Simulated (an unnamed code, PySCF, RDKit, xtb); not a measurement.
# Solving C3H2FSn+, step by step, part 2 of 2

Only the formula C3H2FSn+ is given (charge +1). Aim: find the structure of lowest free energy at 298.15 K, then its properties.

xtb, the unnamed code and PySCF; isolated molecules.

### 11 c921a at CCSD(T)/def2-SVP

Contents of input.yaml:

```yaml
crystal:
  periodic: [false, false, false]
  atoms:
    - symbol: C
      position_ang: [-3.735150, -2.339016, -0.210699]
    - symbol: C
      position_ang: [-2.518400, -2.628417, -0.760817]
    - symbol: C
      position_ang: [-1.251669, -2.521973, -1.070559]
    - symbol: F
      position_ang: [-4.118410, -2.890466, 0.940287]
    - symbol: Sn
      position_ang: [-1.429278, -0.633613, 0.120136]
    - symbol: H
      position_ang: [-4.540737, -1.824954, -0.764358]
    - symbol: H
      position_ang: [-0.568610, -3.124758, -1.685406]
basis:
  gaussian:
    orbitals: def2-SVP
total_charge: 1
magnetization:
  spin_polarized: false
correlation:
  method: ccsd_t
  frozen_orbitals: {H: 0, Sn: 4, C: 1, F: 1}
```

The run is started by

```sh
$ dft run input.yaml --threads 1 --pin off --max-ram 2610MiB --events-out events.jsonl --progress --plain --runs-dir runs
```

The log of the run, cut to the lines that bear on the results:

```text
Warning: RAYON_NUM_THREADS=1 ignored (pool sized by the plan → 1); use --threads N
Functional definition: HF
  name "HF"
[...]
1014 factors; integrals over basis functions are off by at most 9.9e-4 eV
[...]
mean field -11620.73439648 eV, -427.0541122541 hartree, gradient 1.5e-6 eV, S^2 0.000000; 1 other end points of the search recorded, 0 dependent functions left out
8 core orbitals not correlated: weight in the atoms' cores, before any rotation towards them, 1.000 or more for the frozen orbitals, at most 0.000 for the correlated occupied ones
reference -11620.73439648 eV, -427.0541122541 hartree; 17, 17 occupied and 67, 67 virtual orbitals, 1014 factors
second order -17.54705028 eV of doubles, -0.00000000 eV of singles
cycle   1  -17.58660912 eV  change   -4.0e-2 eV  update   1.2e-1
[...]
cycle  11  -18.28820773 eV  change    3.6e-5 eV  update   2.3e-5
perturbative correction -0.77734115 eV, -0.0285667603 hartree
Total energy: -11639.79994536 eV, -427.7547582522 hartree
```

Wall time 15 s (1 thread of Arm Neoverse V1, shared host).

### 12 Putting it together

Energies in kcal/mol from c725a; G adds the thermal terms to the CCSD(T)/def2-SVP + MP2/def2-TZVPP - MP2/def2-SVP energy.

```
label                  SMILES     spin  BLYP-D3(BJ)/def2-SVP  HF/def2-SVP  MP2/def2-SVP  CCSD(T)/def2-SVP + MP2/def2-TZVPP - MP2/def2-SVP     G  share at equilibrium     T1
c725a  [F][Sn][C]1[CH][CH]1 ‡  singlet                   0.0          0.0           0.0                                               0.0   0.0               100.0 %  0.014
c921a  [F][CH][C]1[CH][Sn]1 ‡  singlet                   3.8         26.3          11.9                                               6.9   8.6               < 0.1 %  0.014
 c332  [CH2][C]1[Sn][C]1[F] ‡  singlet                   7.0         32.2          16.3                                              12.0  14.1               < 0.1 %  0.015
```

‡ marks the bonded skeleton alone, with all bonds drawn single: no Lewis structure was assigned that passes a check against the bond lengths.

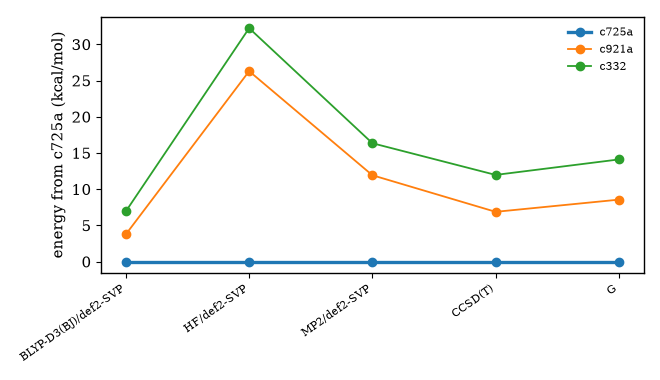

The finalists at each level, measured from c725a.

Lowest found: c725a, `[F][Sn][C]1[CH][CH]1` ‡, a singlet of point group Cs. Bond lengths: C1–C2 1.356 Å, C1–C3 1.404 Å, C2–C3 1.404 Å, C3–Sn5 2.408 Å, F4–Sn5 1.971 Å, C1–H6 1.098 Å, C2–H7 1.098 Å. Angles: C1–C2–C3 61.1°, C2–C1–C3 61.1°, C1–C3–C2 57.8°, C1–C3–Sn5 149.5°, C2–C3–Sn5 149.5°, C3–Sn5–F4 80.9°, C1–C2–H7 150.1°, C3–C2–H7 148.7°, C2–C1–H6 150.1°, C3–C1–H6 148.7°.

```xyz
7

C    -3.0322   -3.1550   -1.2246
C    -2.2132   -3.3990   -0.1715
C    -2.9442   -2.2010   -0.1988
F    -1.6718    0.3288   -0.6026
Sn   -3.2425    0.0656    0.5582
H    -3.4605   -3.4601   -2.1891
H    -1.4908   -4.0467    0.3436
```

‡ marks the bonded skeleton alone, with all bonds drawn single: no Lewis structure was assigned that passes a check against the bond lengths.

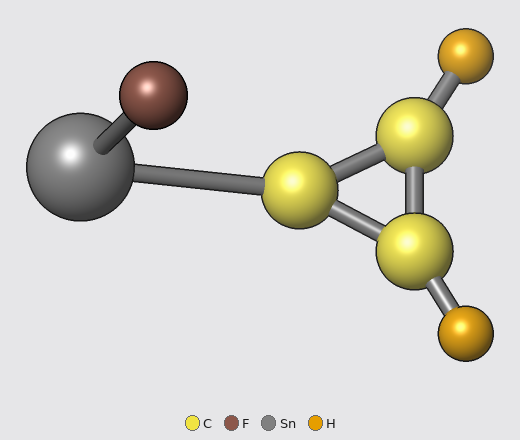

The lowest structure found, seen from a chosen angle (carbon yellow, fluorine brown, tin grey, hydrogen amber).

### 13 Density, orbitals and dipole (PBE0/def2-TZVPD)

Contents of input.yaml:

```yaml
crystal:
  periodic: [false, false, false]
  atoms:
    - symbol: C
      position_ang: [-3.032227, -3.155011, -1.224624]
    - symbol: C
      position_ang: [-2.213152, -3.398960, -0.171452]
    - symbol: C
      position_ang: [-2.944151, -2.201047, -0.198810]
    - symbol: F
      position_ang: [-1.671802, 0.328830, -0.602602]
    - symbol: Sn
      position_ang: [-3.242503, 0.065612, 0.558157]
    - symbol: H
      position_ang: [-3.460548, -3.460083, -2.189058]
    - symbol: H
      position_ang: [-1.490835, -4.046741, 0.343622]
basis:
  gaussian:
    orbitals: def2-TZVPD
output:
  forces: true
  orbitals: {seedname: orbitals}
total_charge: 1
hamiltonian:
  xc: {name: PBE0}
```

The run is started by

```sh
$ dft run input.yaml --threads 1 --pin off --max-ram 2610MiB --events-out events.jsonl --progress --plain --runs-dir runs
```

The log of the run, cut to the lines that bear on the results:

```text
Warning: RAYON_NUM_THREADS=1 ignored (pool sized by the plan → 1); use --threads N
Functional definition: PBE0
  name "PBE0"
[...]
1309 factors; their error is unknown
[...]
mean field -11679.11879697 eV, -429.1996993975 hartree, gradient 2.6e-5 eV, S^2 0.000000; 0 other end points of the search recorded, 0 dependent functions left out
[...]
reference -11679.11883531 eV, -429.1997008067 hartree; 25, 25 occupied and 200, 200 virtual orbitals, 1309 factors
[...]
Atom 2 at    -2.944151    -2.201047    -0.198810 Å, force     0.372038    -0.888540    -0.495142 eV/Å
Atom 3 at    -1.671802     0.328830    -0.602602 Å, force    -0.828711    -0.132113     0.613990 eV/Å
Atom 4 at    -3.242503     0.065612     0.558157 Å, force     0.870469    -0.256057    -0.736348 eV/Å
Atom 5 at    -3.460548    -3.460083    -2.189058 Å, force     0.243070     0.165310     0.532494 eV/Å
Atom 6 at    -1.490835    -4.046741     0.343622 Å, force    -0.397716     0.356206    -0.291449 eV/Å
Dipole moment:    -0.385004    -1.265426     0.006404 e Å
```

Run time: 15 s. Hardware: 1 thread of Arm Neoverse V1, shared host.

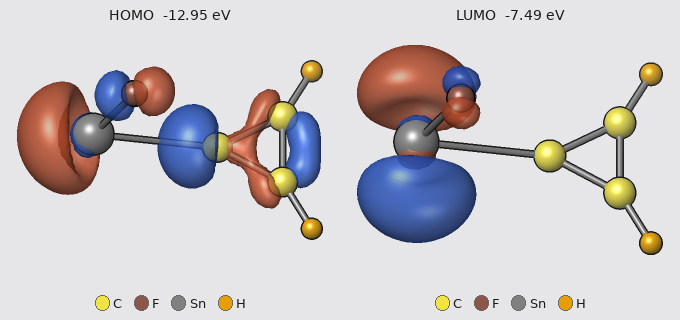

Frontier orbitals of this run, surfaces at ±0.2 Å^-3/2.

### 14 Frequencies after a tight-binding relaxation (GFN2-xTB)

Contents of start.xyz:

```xyz
7
c725a
C     -3.032227    -3.155011    -1.224624
C     -2.213152    -3.398960    -0.171452
C     -2.944151    -2.201047    -0.198810
F     -1.671802     0.328830    -0.602602
Sn    -3.242503     0.065612     0.558157
H     -3.460548    -3.460083    -2.189058
H     -1.490835    -4.046741     0.343622
```

The run is started by

```sh
$ xtb start.xyz --gfn 2 --ohess tight --chrg 1
```

The log of the run, cut to the lines that bear on the results:

```text
[...]
         ::                     SUMMARY                     ::
         :::::::::::::::::::::::::::::::::::::::::::::::::::::
         :: total energy             -13.782515648422 Eh    ::
         :: gradient norm              0.000225111551 Eh/a0 ::
         :: HOMO-LUMO gap              3.657514062286 eV    ::
         ::.................................................::
         :: SCC energy               -13.925765792328 Eh    ::
         :: -> isotropic ES            0.079094261280 Eh    ::
         :: -> anisotropic ES         -0.014735767428 Eh    ::
         :: -> anisotropic XC          0.010520297878 Eh    ::
         :: -> dispersion             -0.003910335544 Eh    ::
         :: repulsion energy           0.143250143905 Eh    ::
         :: add. restraining           0.000000000000 Eh    ::
         :: total charge               1.000000000000 e     ::
         :::::::::::::::::::::::::::::::::::::::::::::::::::::
[...]
          | TOTAL ENERGY              -13.782515648420 Eh   |
          | TOTAL ENTHALPY            -13.740915334382 Eh   |
          | TOTAL FREE ENERGY         -13.781925562726 Eh   |
          | GRADIENT NORM               0.000225061338 Eh/α |
[...]
```

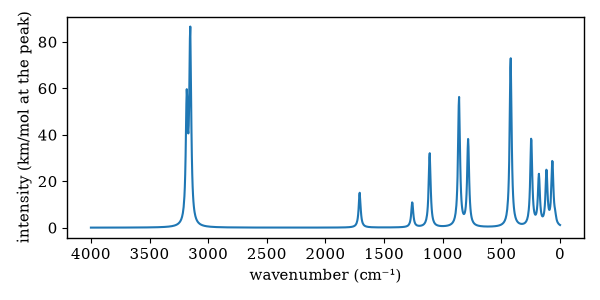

Harmonic infrared spectrum, unscaled, lines broadened by 10 cm⁻¹.

### 15 Electronic excitations (TD-PBE0/def2-SVPD)

An in-house driver calls PySCF's response routines at TD-PBE0/def2-SVPD; it has no typed input.

The log of the run:

```text
coarse grid: 33816 points
cycle   1  E = -423.6789874474  dE = -1.713e+01  |g| = 3.767e+00  |ddm| = 1.172e+01
cycle   2  E = -311.0519615571  dE =  1.126e+02  |g| = 1.194e+01  |ddm| = 3.760e+01
cycle   3  E = -427.0178940738  dE = -1.160e+02  |g| = 1.762e+00  |ddm| = 3.732e+01
cycle   4  E = -424.8432590513  dE =  2.175e+00  |g| = 3.479e+00  |ddm| = 5.670e+00
cycle   5  E = -428.8274862239  dE = -3.984e+00  |g| = 5.682e-01  |ddm| = 3.316e+00
cycle   6  E = -428.9207904592  dE = -9.330e-02  |g| = 3.995e-01  |ddm| = 1.035e+00
cycle   7  E = -428.9482891725  dE = -2.750e-02  |g| = 1.271e-01  |ddm| = 3.963e-01
cycle   8  E = -428.9530462135  dE = -4.757e-03  |g| = 6.934e-02  |ddm| = 2.534e-01
cycle   9  E = -428.9546315814  dE = -1.585e-03  |g| = 2.355e-02  |ddm| = 1.205e-01
cycle  10  E = -428.9547905319  dE = -1.590e-04  |g| = 2.752e-03  |ddm| = 4.412e-02
cycle  11  E = -428.9547926719  dE = -2.140e-06  |g| = 7.064e-04  |ddm| = 7.659e-03
final grid: 70016 points
cycle  12  E = -428.9547718130  dE = -1.007e-07  |g| = 9.305e-04  |ddm| = 3.184e-03
cycle  13  E = -428.9547714891  dE =  3.239e-07  |g| = 1.663e-03  |ddm| = 2.222e-03
cycle  14  E = -428.9547719766  dE = -4.875e-07  |g| = 1.624e-04  |ddm| = 1.261e-03
cycle  15  E = -428.9547719833  dE = -6.651e-09  |g| = 2.037e-05  |ddm| = 2.437e-04
cycle  16  E = -428.9547719834  dE = -9.845e-11  |g| = 8.719e-06  |ddm| = 3.537e-05
converged SCF energy = -428.9547719834

Static polarisability (au): isotropic 60.539, principal 48.637 52.600 80.379

Singlet excitations
state   eV       nm        f      main configurations
  1   4.3283    286.5   0.03836   H->L 0.98
  2   4.7949    258.6   0.00118   H->L+1 0.97
  3   5.0508    245.5   0.00004   H->L+2 0.94
  4   5.8091    213.4   0.02988   H-1->L 0.94
  5   6.2605    198.0   0.00610   H-2->L 0.81, H-1->L+1 0.13
  6   6.2813    197.4   0.00198   H-3->L 0.96
  7   6.5823    188.4   0.08900   H->L+3 0.59, H-1->L+1 0.33
  8   6.7423    183.9   0.00091   H-4->L+1 0.58, H-2->L+1 0.36

Triplet excitations (Tamm-Dancoff, eV): 3.2664 3.9131 4.8059
```

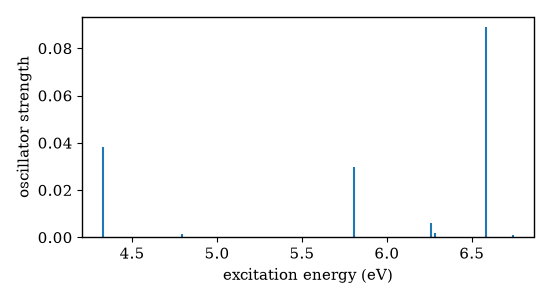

Vertical excitations as sticks.

The roots found:

```
excited state  energy (eV)  strength
            1        4.328    0.0384
            2        4.795    0.0012
            3        5.051    0.0000
            4        5.809    0.0299
            5        6.261    0.0061
            6        6.281    0.0020
            7        6.582    0.0890
            8        6.742    0.0009
```

### 16 One electron fewer at the same geometry (PBE0/def2-TZVPD)

Contents of input.yaml:

```yaml
crystal:
  periodic: [false, false, false]
  atoms:
    - {symbol: C, position_ang: [-3.032227, -3.155011, -1.224624]}
    - {symbol: C, position_ang: [-2.213152, -3.398960, -0.171452]}
    - {symbol: C, position_ang: [-2.944151, -2.201047, -0.198810]}
    - {symbol: F, position_ang: [-1.671802, 0.328830, -0.602602]}
    - {symbol: Sn, position_ang: [-3.242503, 0.065612, 0.558157]}
    - {symbol: H, position_ang: [-3.460548, -3.460083, -2.189058]}
    - {symbol: H, position_ang: [-1.490835, -4.046741, 0.343622]}
basis:
  gaussian:
    orbitals: def2-TZVPD
total_charge: 2
magnetization:
  spin_polarized: true
  initial_magnetization: 1
hamiltonian:
  xc: {name: PBE0}
```

The run is started by

```sh
$ dft run input.yaml --threads 1 --pin off --max-ram 2610MiB --events-out events.jsonl --progress --plain --runs-dir runs
```

The log of the run, cut to the lines that bear on the results:

```text
Warning: RAYON_NUM_THREADS=1 ignored (pool sized by the plan → 1); use --threads N
Functional definition: PBE0
  name "PBE0"
[...]
1309 factors; their error is unknown
[...]
mean field -11664.11582427 eV, -428.6483503203 hartree, gradient 5.1e-5 eV, S^2 0.761437; 0 other end points of the search recorded, 0 dependent functions left out
reference -11664.11586001 eV, -428.6483516338 hartree; 25, 24 occupied and 200, 201 virtual orbitals, 1309 factors
Total energy: -11664.11586001 eV, -428.6483516338 hartree
```

It took 20 s on 1 thread of Arm Neoverse V1, shared host; peak memory 0.66 GiB.

Difference from the parent: 15.00 eV.

### 17 One electron more at the same geometry (PBE0/def2-TZVPD)

input.yaml: that of step 16 with these lines changed.

```diff
@@ -1 +1,4 @@
+basis:
+  gaussian:
+    orbitals: def2-TZVPD
 crystal:
@@ -10,6 +13,3 @@
     - {symbol: H, position_ang: [-1.490835, -4.046741, 0.343622]}
-basis:
-  gaussian:
-    orbitals: def2-TZVPD
-total_charge: 2
+total_charge: 0
 magnetization:
@@ -19 +19,3 @@
   xc: {name: PBE0}
+scf:
+  lower_state_search: "off"
```

The run is started by

```sh
$ dft run input.yaml --threads 1 --pin off --max-ram 2610MiB --events-out events.jsonl --progress --plain --runs-dir runs
```

The log of the run, cut to the lines that bear on the results:

```text
Warning: RAYON_NUM_THREADS=1 ignored (pool sized by the plan → 1); use --threads N
Functional definition: PBE0
  name "PBE0"
[...]
1309 factors; their error is unknown
[...]
mean field -11684.71338918 eV, -429.4052968692 hartree, gradient 2.4e-6 eV, S^2 0.754535; 0 other end points of the search recorded, 0 dependent functions left out
reference -11684.71343079 eV, -429.4052983983 hartree; 26, 25 occupied and 199, 200 virtual orbitals, 1309 factors
Total energy: -11684.71343079 eV, -429.4052983983 hartree
Checks for a lower state left out: stability, starts, cluster_reference, orbital_swaps, neighbouring_geometries, increment
```

It took 17 s on 1 thread of Arm Neoverse V1, shared host; peak memory 0.61 GiB.

Parent less the species with the added electron: 5.59 eV.

### 18 The triplet at the same geometry (PBE0/def2-TZVPD)

input.yaml: that of step 17 with these lines changed.

```diff
@@ -1,4 +1 @@
-basis:
-  gaussian:
-    orbitals: def2-TZVPD
 crystal:
@@ -13,9 +10,10 @@
     - {symbol: H, position_ang: [-1.490835, -4.046741, 0.343622]}
-total_charge: 0
+basis:
+  gaussian:
+    orbitals: def2-TZVPD
 magnetization:
   spin_polarized: true
-  initial_magnetization: 1
+  initial_magnetization: 2
 hamiltonian:
-  xc: {name: PBE0}
-scf:
-  lower_state_search: "off"
+  xc: pbe0
+total_charge: 1
```

The run is started by

```sh
$ dft run input.yaml --threads 1 --pin off --max-ram 2610MiB --events-out events.jsonl --progress --plain --runs-dir runs
```

The log of the run, cut to the lines that bear on the results:

```text
Warning: RAYON_NUM_THREADS=1 ignored (pool sized by the plan → 1); use --threads N
Functional definition: PBE0
  name "PBE0"
[...]
1309 factors; their error is unknown
[...]
mean field -11675.79934763 eV, -429.0777118844 hartree, gradient 2.6e-5 eV, S^2 2.005403; 2 other end points of the search recorded, 0 dependent functions left out
reference -11675.79938951 eV, -429.0777134235 hartree; 26, 24 occupied and 199, 201 virtual orbitals, 1309 factors
Total energy: -11675.79938951 eV, -429.0777134235 hartree
```

Run time: 26 s. Hardware: 1 thread of Arm Neoverse V1, shared host; peak memory 0.67 GiB.

It lies 3.32 eV above the singlet.

### 19 What came out

What follows sums up all 2 parts.

| quantity | value |
| --- | --- |
| lowest structure found | [F][Sn][C]1[CH][CH]1 ‡, singlet, Cs |
| next finalist | [F][CH][C]1[CH][Sn]1 ‡, singlet, 8.6 kcal/mol higher in G |
| share at equilibrium, among the finalists | 100.0 % |
| funnel | 147 starts, 65 minima at GFN2-xTB, 13 screening runs, 5 relaxed, 3 ranked |
| harmonic wavenumbers, lowest and highest (BLYP-D3(BJ)/def2-SVP) | 48 and 3198 cm⁻¹ |
| rotational constants, same geometry | 0.2127, 0.04947, 0.04354 cm⁻¹ |
| HOMO energy (PBE0/def2-TZVPD) | -12.95 eV |
| LUMO energy (PBE0/def2-TZVPD) | -7.49 eV |
| HOMO–LUMO gap (PBE0/def2-TZVPD) | 5.46 eV |
| lowest excitation (TD-PBE0/def2-SVPD) | 4.33 eV (f = 0.038) |
| strongest of the states computed, same level | 6.58 eV (f = 0.089) |
| lowest triplet excitation, same level, Tamm-Dancoff | 3.27 eV |
| vertical ionisation energy | 15.00 eV |
| vertical recombination energy (electron added) | 5.59 eV |
| vertical triplet less singlet | +3.32 eV |

**Reading.** The search ends on `[F][Sn][C]1[CH][CH]1` ‡. Among the finalists first place is clear (8.6 kcal/mol); structures outside the list aren't covered. BLYP-D3(BJ)/def2-SVP, HF/def2-SVP and MP2/def2-SVP already put its bonding pattern lowest among the structures in one piece. Spin-orbit coupling, which matters for elements this heavy, is left out. Lowest found is not proven lowest: the search is finite, and each finalist counts with one conformer. Patterns outside the rules of the enumeration were met only by chance.

‡ marks the bonded skeleton alone, with all bonds drawn single: no Lewis structure was assigned that passes a check against the bond lengths.
